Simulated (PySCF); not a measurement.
Run report: Si5NH11, NMR shielding calculation

- system: Si5NH11, SMILES N[SiH]1[SiH2][SiH2][SiH2][SiH2]1
- method: GIAO PBE0/pcSseg-1 NMR shielding, non-relativistic, gas phase (PySCF 2.14.0)

The geometry comes from this level: GFN2-xTB, MD frame at 425 fs, 300 K. It belongs to a series of runs on one base structure; here: MD frame at 425 fs, 300 K. Figures and captions count atoms from 1; the log counts them from 0 in places.

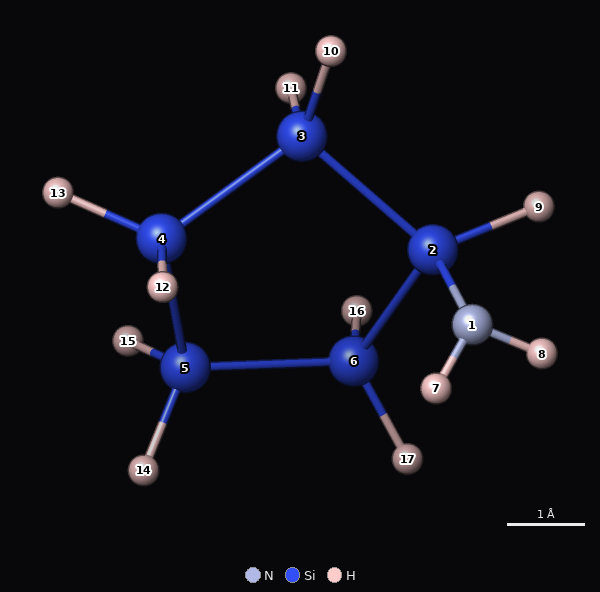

Fig. 1: The structure as given in the input (ball-and-stick view, seen at a tilt; atoms are numbered from 1 in the order of the input). Bond lengths as drawn: H–N 1.01 to 1.03 Å, H–Si 1.46 to 1.56 Å, N–Si 1.74 Å and Si–Si 2.28 to 2.46 Å.

### The input
```
{"job": {"kind": "nmr", "xc": "PBE0", "basis": "pcSseg-1", "pop": false}, "charge": 0, "multiplicity": 1}
N      2.036000     0.696800    -0.401900
Si     1.114300     0.168600     0.981100
Si    -0.295000    -1.619800     0.475400
Si    -1.954900    -0.684200    -0.776200
Si    -2.258100     1.513600     0.284400
Si    -0.387800     1.916300     1.533000
H      1.711500     1.285400    -1.188300
H      2.811900     1.239400    -0.050700
H      2.289800    -0.050400     1.964800
H      0.404000    -2.947800     0.093400
H     -0.866400    -1.779400     1.843900
H     -1.475600    -0.566500    -2.261200
H     -3.226200    -1.410200    -0.968500
H     -2.673700     2.591300    -0.651100
H     -3.357300     1.498600     1.247900
H     -0.781900     1.753400     2.957000
H      0.183800     3.278200     1.508400
```

The first line tells a small driver script what to run in PySCF; the rest is the geometry in Å.

Run on 1 CPU thread, shared host.

Command:
```bash
OMP_NUM_THREADS=1 python <driver script> task.json out
```

### Log
```
coarse grid: 16008 points
cycle   1  E = -1508.0374001409  dE =  4.352e-02  |g| = 4.293e-01  |ddm| = 3.754e+00
cycle   2  E = -1507.9969624800  dE =  4.044e-02  |g| = 6.016e-01  |ddm| = 1.080e+00
cycle   3  E = -1508.0773976257  dE = -8.044e-02  |g| = 5.397e-02  |ddm| = 7.555e-01
cycle   4  E = -1508.0781163712  dE = -7.187e-04  |g| = 1.379e-02  |ddm| = 1.101e-01
cycle   5  E = -1508.0781830596  dE = -6.669e-05  |g| = 4.478e-03  |ddm| = 3.691e-02
cycle   6  E = -1508.0781903760  dE = -7.316e-06  |g| = 7.217e-04  |ddm| = 9.082e-03
final grid: 129720 points
cycle   7  E = -1508.1060695417  dE = -1.483e-05  |g| = 5.415e-03  |ddm| = 1.935e-02
cycle   8  E = -1508.1060628999  dE =  6.642e-06  |g| = 7.623e-03  |ddm| = 1.269e-02
cycle   9  E = -1508.1060751193  dE = -1.222e-05  |g| = 4.980e-04  |ddm| = 7.902e-03
cycle  10  E = -1508.1060751609  dE = -4.165e-08  |g| = 9.875e-05  |ddm| = 7.088e-04
cycle  11  E = -1508.1060751641  dE = -3.160e-09  |g| = 3.192e-05  |ddm| = 2.306e-04
cycle  12  E = -1508.1060751645  dE = -4.006e-10  |g| = 5.665e-06  |ddm| = 6.895e-05
```

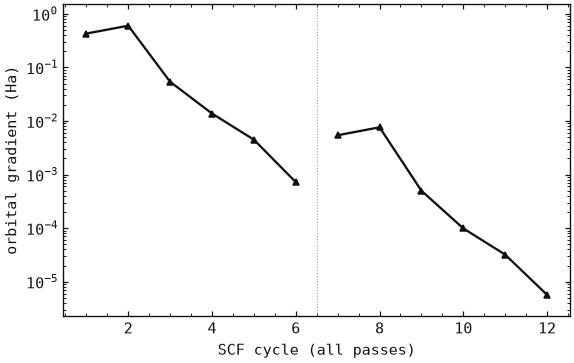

Fig. 2: Convergence of the self-consistent field: orbital gradient against the SCF cycle. The dotted line marks the change from a coarse to the final integration grid. The first 6 cycles use a coarse grid, the final grid takes over at cycle 7, and the field converges after 12 cycles in all.

```
converged SCF energy = -1508.1060751645

GIAO shielding tensors (ppm)
atom      isotropic    diamagn.    paramagn.     s11        s22        s33       span
  0 N      259.390     313.636     -54.246    234.843    236.747    306.579     71.736
  1 Si     364.053     878.948    -514.895    309.066    373.863    409.231    100.165
  2 Si     476.230     880.581    -404.351    456.003    462.975    509.713     53.710
  3 Si     460.931     879.685    -418.754    429.846    458.235    494.712     64.866
  4 Si     471.567     880.143    -408.576    447.919    464.059    502.722     54.803
  5 Si     484.586     881.547    -396.960    454.044    489.456    510.259     56.215
  6 H       31.688      31.412       0.276     24.347     30.084     40.635     16.288
  7 H       32.074      29.471       2.603     23.335     28.955     43.932     20.596
  8 H       25.150      28.261      -3.111     21.974     23.987     29.489      7.515
  9 H       26.950      27.784      -0.834     23.307     23.777     33.768     10.461
 10 H       28.416      29.911      -1.495     25.187     26.479     33.583      8.396
 11 H       26.796      28.274      -1.478     23.662     24.291     32.434      8.772
 12 H       27.675      28.430      -0.755     23.898     24.580     34.547     10.649
 13 H       27.793      28.593      -0.800     23.904     24.997     34.478     10.574
 14 H       28.146      29.180      -1.034     24.173     25.550     34.714     10.541
 15 H       28.333      29.948      -1.615     24.862     25.445     34.693      9.831
 16 H       28.416      29.752      -1.336     24.837     25.417     34.994     10.156
```

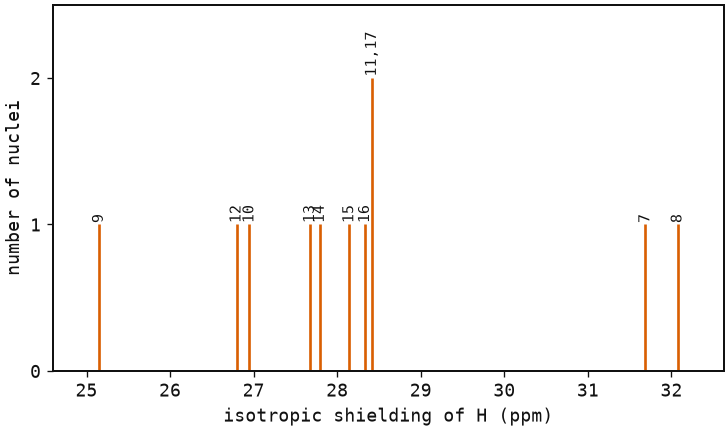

Fig. 3: Isotropic shieldings of the hydrogen nuclei in this fixed geometry, labelled by atom number; shielding grows to the right, so chemical shift grows to the left. The least shielded is H9 (25.1 ppm), the most shielded H8 (32.1 ppm).

### Results in brief

| quantity | value |
| --- | --- |
| outcome | converged |
| total energy | −1508.106075 hartree |
| HOMO | −6.70 eV |
| LUMO | −1.28 eV |
| dipole moment | 1.08 D |
| isotropic shielding, N | 259.4 ppm |
| isotropic shielding, Si | 364.1 to 484.6 ppm |
| isotropic shielding, H | 25.1 to 32.1 ppm |
| wall time | 41 s |
| peak memory | 0.96 GiB |

Hardware used: one thread of AMD EPYC. The machine was shared with other jobs.
